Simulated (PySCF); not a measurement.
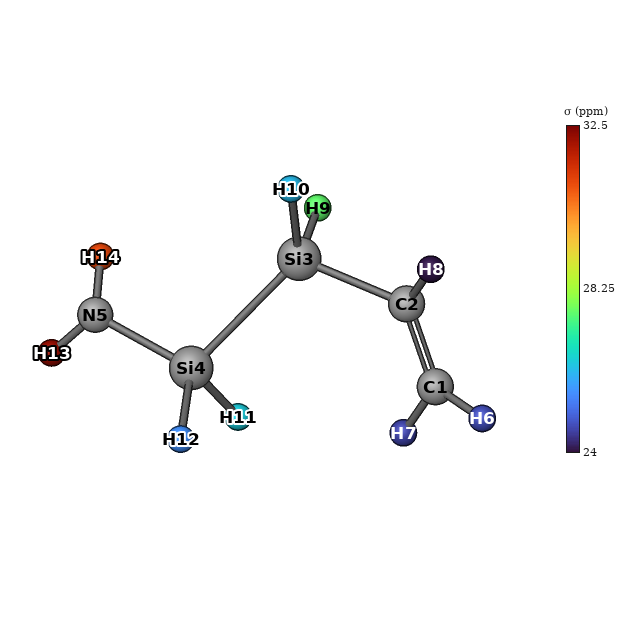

Atoms are coloured by their isotropic NMR shieldings (H only, the others grey). Geometry: a frame of a GFN2-xTB molecular-dynamics simulation, not a minimum. Method: GIAO PBE0/pcSseg-1 NMR shielding, non-relativistic, gas phase (PySCF 2.14.0).

Give the isotropic NMR shieldings of the H atoms atom by atom.

| atom | σ (ppm) |
| --- | --- |
| H6 | 24.70 |
| H7 | 24.61 |
| H8 | 24.07 |
| H9 | 27.64 |
| H10 | 26.13 |
| H11 | 26.38 |
| H12 | 25.59 |
| H13 | 32.19 |
| H14 | 31.05 |

The PBE0/pcSseg-1 NMR shielding run behind this (14 atoms in its input) took 29 s (wall time) on one thread (processor not recorded).
